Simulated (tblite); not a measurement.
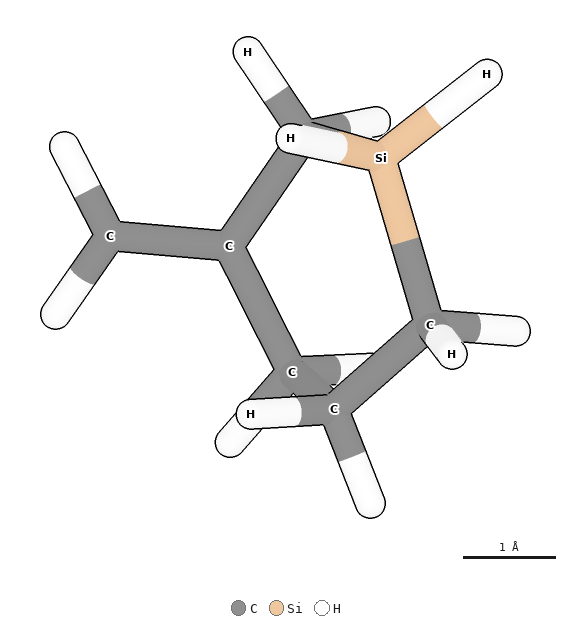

The input geometry (stick view, seen at a tilt). Bond lengths as drawn: C–C 1.34 to 1.53 Å, C–H 1.08 to 1.12 Å, C–Si 1.89 Å and H–Si 1.48 to 1.49 Å.

# Run report: C$_{6}$H$_{12}$Si, geometry relaxation

System: C$_{6}$H$_{12}$Si.
Method: GFN2-xTB geometry optimisation, gas phase (tblite 0.8.0).

The input
```
{"job": {"xc": "GFN2-xTB", "basis": "xTB", "kind": "relax"}, "charge": 0, "multiplicity": 1}
C     -2.161900    -1.186300     0.392100
C     -1.121200    -0.550700    -0.163300
C      0.165700    -1.306200    -0.509500
C      1.379800    -0.816000     0.280000
C      1.761600     0.638000     0.019600
Si     0.331200     1.845000     0.291900
C     -1.147800     0.936700    -0.451900
H     -2.146400    -2.244100     0.607000
H     -3.077500    -0.653900     0.646900
H      0.342600    -1.191400    -1.583300
H      0.025800    -2.379500    -0.336000
H      2.234000    -1.463600     0.039500
H      1.185200    -0.961100     1.371200
H      2.093300     0.732100    -1.032900
H      2.607700     0.934000     0.645500
H      0.578700     3.146000    -0.371900
H      0.141200     2.062100     1.755800
H     -1.132000     1.066700    -1.535600
H     -2.069800     1.401700    -0.072600
```

The first line tells a small driver script what to run in tblite; the rest is the geometry in Å.

Run on 1 CPU thread, shared host.

Launched with:
```bash
OMP_NUM_THREADS=1 python <driver script> task.json out
```

Log
```
step      E/eV     max force
  0    -562.33587    0.828
  1    -562.37497    0.502
  2    -562.38720    0.365
  3    -562.39670    0.257
  4    -562.40810    0.176
  5    -562.41345    0.171
  6    -562.41786    0.131
  7    -562.42039    0.107
  8    -562.42229    0.086
  9    -562.42338    0.093
 10    -562.42424    0.088
 11    -562.42519    0.082
 12    -562.42651    0.085
 13    -562.42802    0.084
 14    -562.42942    0.085
 15    -562.43059    0.091
 16    -562.43175    0.094
 17    -562.43305    0.076
 18    -562.43436    0.079
 19    -562.43550    0.069
 20    -562.43640    0.077
 21    -562.43711    0.060
 22    -562.43770    0.056
 23    -562.43821    0.068
 24    -562.43870    0.074
 25    -562.43923    0.063
 26    -562.43980    0.047
 27    -562.44034    0.054
 28    -562.44083    0.056
 29    -562.44125    0.055
 30    -562.44167    0.056
 31    -562.44208    0.051
 32    -562.44247    0.053
 33    -562.44280    0.040
 34    -562.44308    0.032
 35    -562.44332    0.035
 36    -562.44353    0.033
 37    -562.44372    0.035
 38    -562.44391    0.033
 39    -562.44411    0.044
 40    -562.44433    0.046
 41    -562.44455    0.036
 42    -562.44475    0.052
 43    -562.44495    0.054
 44    -562.44521    0.058
 45    -562.44549    0.056
 46    -562.44574    0.034
 47    -562.44594    0.035
 48    -562.44613    0.032
 49    -562.44637    0.044
 50    -562.44663    0.038
 51    -562.44686    0.032
 52    -562.44703    0.025
 53    -562.44717    0.035
 54    -562.44731    0.036
 55    -562.44742    0.023
 56    -562.44749    0.019
 57    -562.44755    0.020
 58    -562.44759    0.019
 59    -562.44763    0.014
 60    -562.44764    0.006
 61    -562.44765    0.005
 62    -562.44765    0.004
 63    -562.44765    0.004
 64    -562.44765    0.003
 65    -562.44766    0.003
 66    -562.44766    0.004
 67    -562.44766    0.005
 68    -562.44766    0.003
```

Trajectory as extended XYZ (Å, eV, eV/Å), 6 of the 12 frames kept, from step=0 to step=68
```
19
Properties=species:S:1:pos:R:3:forces:R:3 step=0 energy=-562.33587
C    -2.1619   -1.1863    0.3921    0.4360   0.6400  -0.2760
C    -1.1212   -0.5507   -0.1633   -0.1990  -0.3760   0.4430
C     0.1657   -1.3062   -0.5095   -0.6900   0.4520  -0.0750
C     1.3798   -0.8160    0.2800    0.1070  -0.2250   0.7900
C     1.7616    0.6380    0.0196    0.2060   0.1200  -0.5400
Si    0.3312    1.8450    0.2919    0.1400   0.2570   0.5350
C    -1.1478    0.9367   -0.4519   -0.3410  -0.4570   0.0500
H    -2.1464   -2.2441    0.6070    0.0170   0.1200  -0.0380
H    -3.0775   -0.6539    0.6469    0.3240  -0.2080  -0.0850
H     0.3426   -1.1914   -1.5833    0.1300   0.1360  -0.0080
H     0.0258   -2.3795   -0.3360   -0.0480   0.1930   0.1160
H     2.2340   -1.4636    0.0395   -0.0930   0.0690  -0.0220
H     1.1852   -0.9611    1.3712    0.0150   0.1580  -0.6610
H     2.0933    0.7321   -1.0329   -0.0140  -0.0910   0.4120
H     2.6077    0.9340    0.6455   -0.0050  -0.2060  -0.1060
H     0.5787    3.1460   -0.3719   -0.0590  -0.2230   0.0930
H     0.1412    2.0621    1.7558    0.0040  -0.0330  -0.3700
H    -1.1320    1.0667   -1.5356   -0.0520   0.0270  -0.0350
H    -2.0698    1.4017   -0.0726    0.1250  -0.3520  -0.2220
19
Properties=species:S:1:pos:R:3:forces:R:3 step=12 energy=-562.42651
C    -2.1433   -1.1717    0.4025   -0.0040   0.0160   0.0180
C    -1.1171   -0.5424   -0.1468    0.0750   0.0230  -0.0070
C     0.1479   -1.2670   -0.5105    0.0550   0.0080  -0.0150
C     1.3739   -0.8103    0.2908    0.0070   0.0100   0.0470
C     1.7810    0.6349    0.0056   -0.0260   0.0020  -0.0220
Si    0.3325    1.8296    0.3169   -0.0100  -0.0290  -0.0630
C    -1.1600    0.9198   -0.4533    0.0470   0.0550   0.0040
H    -2.1225   -2.2264    0.6096   -0.0020  -0.0690   0.0480
H    -3.0516   -0.6525    0.6522   -0.0620   0.0000   0.0470
H     0.3537   -1.1230   -1.5754    0.0020   0.0300  -0.0150
H     0.0055   -2.3364   -0.3370   -0.0010   0.0030  -0.0440
H     2.2097   -1.4759    0.0467   -0.0500   0.0140   0.0380
H     1.1626   -0.9244    1.3582   -0.0120   0.0030  -0.0390
H     2.1134    0.7119   -1.0337   -0.0230  -0.0070   0.0460
H     2.6435    0.8896    0.6251   -0.0350  -0.0020  -0.0320
H     0.5614    3.1146   -0.3613   -0.0150  -0.0410   0.0290
H     0.1268    2.0511    1.7532   -0.0020  -0.0310  -0.0030
H    -1.1191    1.0490   -1.5388   -0.0070   0.0070   0.0250
H    -2.1082    1.3387   -0.1115    0.0610   0.0080  -0.0590
19
Properties=species:S:1:pos:R:3:forces:R:3 step=24 energy=-562.43870
C    -2.1222   -1.1678    0.4428    0.0030   0.0010  -0.0030
C    -1.1190   -0.5391   -0.1513    0.0130  -0.0070   0.0400
C     0.1497   -1.2471   -0.5335    0.0050  -0.0120  -0.0310
C     1.3547   -0.8094    0.3069   -0.0110   0.0000   0.0060
C     1.7771    0.6249    0.0003   -0.0080   0.0050   0.0080
Si    0.3284    1.8134    0.3131    0.0080   0.0190   0.0210
C    -1.1545    0.9180   -0.4806   -0.0030  -0.0170   0.0020
H    -2.0842   -2.2210    0.6708    0.0230   0.0300   0.0030
H    -3.0339   -0.6608    0.7135    0.0260   0.0170   0.0140
H     0.3717   -1.0356   -1.5823    0.0070  -0.0330  -0.0660
H     0.0119   -2.3245   -0.4251   -0.0030  -0.0140  -0.0010
H     2.1872   -1.4905    0.1077   -0.0010  -0.0070  -0.0090
H     1.1022   -0.9000    1.3646   -0.0140  -0.0120   0.0510
H     2.0972    0.6817   -1.0420    0.0110   0.0110  -0.0070
H     2.6458    0.8873    0.6052   -0.0080  -0.0070   0.0080
H     0.5477    3.1079   -0.3418    0.0080   0.0140   0.0200
H     0.1147    1.9844    1.7561   -0.0030   0.0030  -0.0230
H    -1.0841    1.0305   -1.5652   -0.0260   0.0170  -0.0100
H    -2.1003    1.3570   -0.1668   -0.0290  -0.0080  -0.0240
19
Properties=species:S:1:pos:R:3:forces:R:3 step=43 energy=-562.44495
C    -2.0803   -1.1464    0.4831    0.0040   0.0050   0.0190
C    -1.1105   -0.5358   -0.1806    0.0180   0.0150   0.0490
C     0.1501   -1.2522   -0.5734   -0.0110   0.0010  -0.0050
C     1.3351   -0.8187    0.2986   -0.0010  -0.0160  -0.0150
C     1.7631    0.6183    0.0112    0.0020  -0.0020   0.0140
Si    0.3131    1.8074    0.3133   -0.0360   0.0030  -0.0200
C    -1.1557    0.9187   -0.5188   -0.0100  -0.0060  -0.0120
H    -2.0253   -2.1917    0.7386   -0.0070   0.0030  -0.0020
H    -2.9701   -0.6267    0.7977   -0.0060  -0.0030  -0.0110
H     0.3880   -1.0433   -1.6202   -0.0040   0.0070  -0.0040
H     0.0044   -2.3294   -0.4676    0.0030   0.0020  -0.0040
H     2.1725   -1.4985    0.1183    0.0130  -0.0050  -0.0070
H     1.0522   -0.9142    1.3501    0.0110  -0.0120  -0.0110
H     2.1054    0.6876   -1.0236   -0.0060  -0.0050   0.0040
H     2.6192    0.8731    0.6359    0.0160   0.0000   0.0210
H     0.5519    3.1152   -0.3044    0.0050   0.0220  -0.0090
H     0.0629    1.9585    1.7511    0.0010  -0.0050   0.0090
H    -1.0762    1.0385   -1.6015    0.0090  -0.0040  -0.0080
H    -2.1094    1.3489   -0.2151   -0.0010  -0.0030  -0.0090
19
Properties=species:S:1:pos:R:3:forces:R:3 step=55 energy=-562.44742
C    -2.0635   -1.1283    0.5171    0.0000   0.0060   0.0120
C    -1.1080   -0.5294   -0.1769    0.0090  -0.0070  -0.0080
C     0.1448   -1.2503   -0.5861    0.0110   0.0040   0.0000
C     1.3375   -0.8308    0.2825    0.0020  -0.0060   0.0080
C     1.7568    0.6169    0.0325   -0.0020  -0.0140   0.0000
Si    0.2987    1.8050    0.3105   -0.0100  -0.0140  -0.0090
C    -1.1568    0.9171   -0.5443   -0.0090  -0.0090  -0.0030
H    -2.0019   -2.1682    0.7912   -0.0040  -0.0060   0.0020
H    -2.9483   -0.6040    0.8370   -0.0130   0.0050  -0.0010
H     0.3734   -1.0301   -1.6327    0.0080  -0.0060   0.0010
H    -0.0034   -2.3280   -0.4888    0.0010   0.0090  -0.0090
H     2.1799   -1.4987    0.0773   -0.0120   0.0040  -0.0160
H     1.0658   -0.9607    1.3333    0.0060   0.0160  -0.0060
H     2.1216    0.7063   -0.9936    0.0030  -0.0060   0.0130
H     2.5976    0.8638    0.6820   -0.0040   0.0060  -0.0060
H     0.5512    3.1142   -0.3010    0.0030   0.0070   0.0020
H     0.0171    1.9453    1.7429    0.0050   0.0110   0.0200
H    -1.0563    1.0192   -1.6269    0.0010  -0.0010   0.0040
H    -2.1161    1.3500   -0.2634    0.0040   0.0020  -0.0050
19
Properties=species:S:1:pos:R:3:forces:R:3 step=68 energy=-562.44766
C    -2.0636   -1.1268    0.5207    0.0000   0.0000   0.0010
C    -1.1085   -0.5307   -0.1767   -0.0010   0.0010   0.0000
C     0.1448   -1.2502   -0.5866   -0.0030   0.0000  -0.0010
C     1.3385   -0.8321    0.2809   -0.0010  -0.0010   0.0000
C     1.7556    0.6164    0.0342    0.0000   0.0010   0.0010
Si    0.2961    1.8036    0.3111   -0.0020   0.0000   0.0000
C    -1.1578    0.9152   -0.5463    0.0010   0.0010   0.0000
H    -2.0036   -2.1662    0.7977    0.0000   0.0000   0.0000
H    -2.9489   -0.6011    0.8379    0.0010   0.0010  -0.0010
H     0.3744   -1.0289   -1.6328   -0.0010   0.0000   0.0000
H    -0.0033   -2.3279   -0.4921    0.0010  -0.0010   0.0000
H     2.1794   -1.4988    0.0683    0.0020   0.0010   0.0000
H     1.0712   -0.9634    1.3322   -0.0010   0.0000   0.0010
H     2.1243    0.7074   -0.9899    0.0000   0.0010   0.0000
H     2.5936    0.8650    0.6864    0.0020   0.0000  -0.0010
H     0.5514    3.1134   -0.2990   -0.0010  -0.0020   0.0010
H     0.0177    1.9490    1.7447    0.0010   0.0000   0.0000
H    -1.0533    1.0160   -1.6286    0.0010   0.0000   0.0000
H    -2.1177    1.3493   -0.2696    0.0010  -0.0020   0.0000
```

Key numbers

- outcome: converged
- total energy: −562.4477 eV
- peak memory: 0.18 GiB

Run time: the GFN2-xTB geometry optimisation behind this (19 atoms in its input) took 0.45 s on one thread of Intel Xeon Platinum 8488C. The machine was shared with other jobs.
